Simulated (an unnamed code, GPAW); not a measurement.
# Polarising 1T-HfS2 under arsenene, AB with a field along the normal

The dipole of the cell at several fields, atoms fixed. What does the strongest field give, and what length does the slope stand for?

**Method.** GPAW 26.7.0, plane waves (400 eV), PAW setups, PBE, 9×9 mesh, a dipole layer in the vacuum; geometry relaxed without an applied field with the unnamed code. The cell's area is 11.21 Å², and e/ε0 = 180.95 V Å.

The runs, one held back:

```
field (V/Å)  dipole (e Å)
       −0.2       −0.1127
       −0.1       −0.0561
      −0.05       −0.0277
       0.05        0.0294
        0.1        0.0581
        0.2        0.1157
        0.3             ?
```

To predict: What is the dipole at 0.3 V/Å?

A: A line through the 6 points has the slope α = 0.571 e Å per V/Å and the intercept p₀ = 0.0011 e Å (r.m.s. residual 2.8e−04). At 0.3 V/Å it gives p = 0.0011 + 0.571 × 0.3 = 0.1724 e Å; the run gives 0.1737 e Å, so the response stays linear to 0.8 % of the induced part. Dividing by ε0 and the area: α/(ε0 A) = 0.571 × 180.95 / 11.21 = 9.22 Å, against 7.37 Å between the outer nuclei.

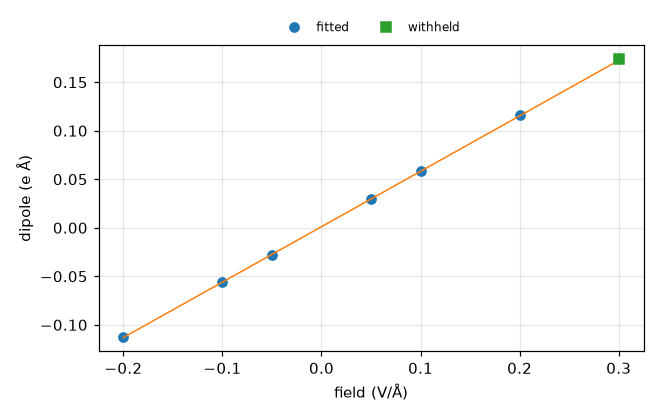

The line and the withheld run.

Caveats: This is the electronic response alone; ions that move would add to it in polar layers. No run was spin-polarised, so magnetic states weren't tested. Spin-orbit coupling is left out, which matters for the heavier atoms here.

Measured cost of this study's runs, whether or not they are used above (HfAs2S2, 5 atoms), on shared hosts:

| program | run | level | k-mesh | cutoff | hardware | runs | wall time |
| --- | --- | --- | --- | --- | --- | --- | --- |
| unnamed code | cell relaxation | PBE+D3(BJ) | 9×9×1 | 420 eV | 4 threads of Intel Xeon Platinum 8488C (Sapphire Rapids) | 1 | 34 s |

[Logs are printed without paths, hosts, clocks, repeated set-up lines and the standing remarks that a program may print on its own settings, such as how far it seeks lower states.]
